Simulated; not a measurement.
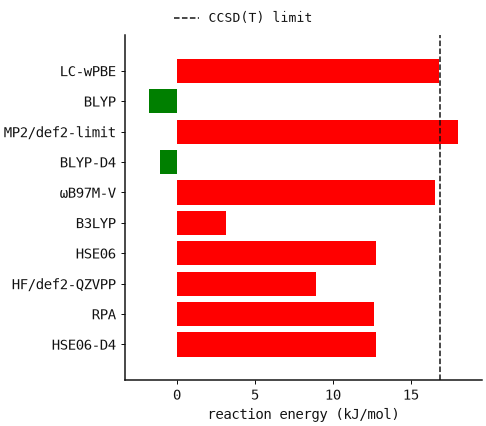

Electronic reaction energy of CH₄AlFS (FC[S][AlH2]) + CH₅NS (NCS) → CH₆AlNS ([AlH2][NH]CS) + CH₃FS (FCS) (SMILES in brackets) at several levels (functionals in def2-TZVPP unless a basis is named), isolated molecules at PBE0-D4 triple-zeta geometries, minima by their frequencies, no zero-point or thermal terms. The line is frozen-core CCSD(T) at the basis limit (MP2 extrapolated from triple and quadruple zeta, plus CCSD(T) less MP2 in a smaller set). RPA holds a correlation term that converges slowly with the basis, so part of the distance to the limit is basis error. No dispersion term is added to LC-wPBE, BLYP, B3LYP and HSE06.

Q: What range do the values span, the line included?

A: From −1.8 kJ/mol (BLYP) to 18.0 kJ/mol (MP2/def2-limit).

Q: Which level comes closest to the line (CCSD(T) limit), and which misses most?

A: Closest LC-wPBE (16.8 kJ/mol), against 16.9 kJ/mol; farthest BLYP (−1.8 kJ/mol).

Note: one conformer of each flexible molecule.
